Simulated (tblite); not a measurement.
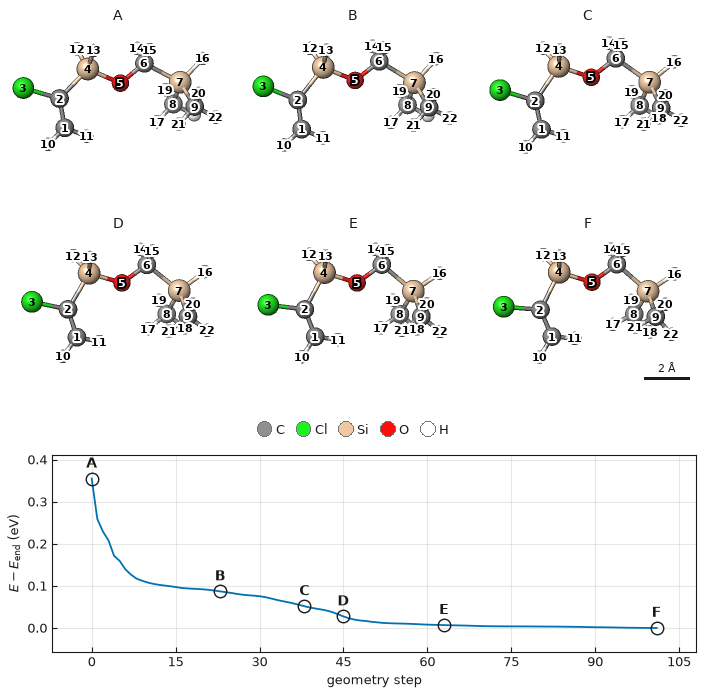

Frames of a relaxation of C$_{5}$H$_{13}$ClOSi$_{2}$, marked on the history of the run. A ball-and-stick model, seen at a tilt.

Method: tblite, GFN2-xTB geometry optimisation, gas phase. 

What happens along the run?

Answer. After 101 geometry steps the energy has fallen by 0.355 eV. The largest move after the best rigid fit is that of H10, 1.04 Å. Largest moves by element: H 1.04 Å, C 0.81 Å, Cl 0.69 Å, O 0.41 Å, Si 0.22 Å. Some distances before and after: Si4–O5 1.673 → 1.611 Å, Si7–C9 1.854 → 1.901 Å, Si7–C8 1.861 → 1.901 Å, C2–Cl3 1.764 → 1.734 Å. Among the angles between lasting bonds that change: C2–Si4–O5 112.6° → 101.2°, Si4–O5–C6 119.2° → 129.4°, O5–C6–Si7 114.8° → 105.9°. From step 0 to 23: Cl3 moves most (0.24 Å), energy −0.268 eV. From step 23 to 38: H10 moves most (0.32 Å), energy −0.035 eV. From step 38 to 45: H10 moves most (0.35 Å), energy −0.024 eV. From step 45 to 63: H10 moves most (0.20 Å), energy −0.021 eV. From step 63 to 101: H atoms move most (0.21 Å), energy −0.007 eV.

Run time: the GFN2-xTB geometry optimisation behind this (22 atoms in its input) needed 2.3 s of wall time on one thread of Intel Xeon at 2.7 GHz, with a peak memory of 0.18 GiB. The host was shared, so the time is rough.
